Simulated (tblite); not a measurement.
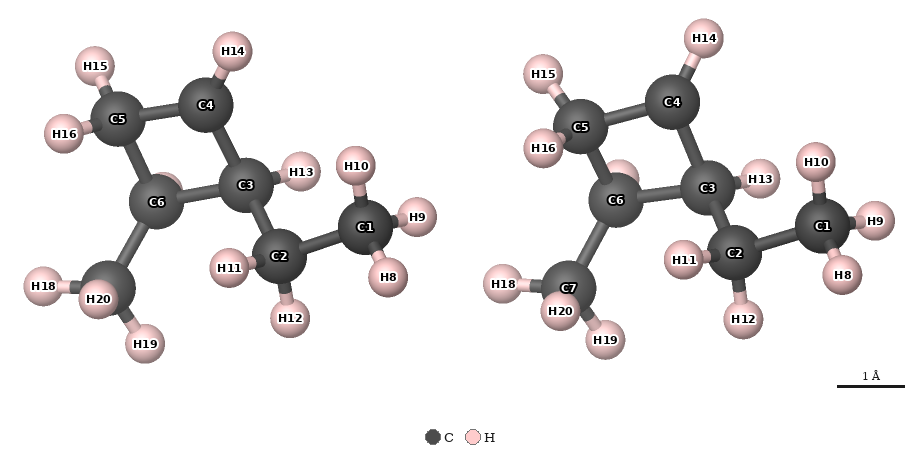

Two geometries of C₇H₁₃ (multiplicity 2), drawn at one scale. One is the start of a relaxation, the other its converged end. The picture is a ball-and-stick view, seen at a tilt.

Method: tblite, GFN2-xTB geometry optimisation, gas phase. 

Which geometry has the lower energy?

The left one is the relaxed one. After 81 geometry steps the energy has fallen by 0.173 eV. The atom that moves furthest after the best rigid fit is an H atom (0.80 Å). Largest moves by element: H 0.80 Å, C 0.25 Å. Some distances before and after: C–C 1.510 → 1.536 Å, C–H 1.109 → 1.092 Å, C–C 1.466 → 1.480 Å, C–H 1.087 → 1.100 Å. Among the angles between lasting bonds that change: C–C–H 126.5° → 132.8°, C–C–H 111.5° → 106.9°, C–C–H 128.7° → 132.2°.

The GFN2-xTB geometry optimisation behind this (20 atoms in its input) took 0.43 s on one thread of Arm Neoverse V2, with a peak memory of 0.18 GiB. The host was shared, so the time is rough.
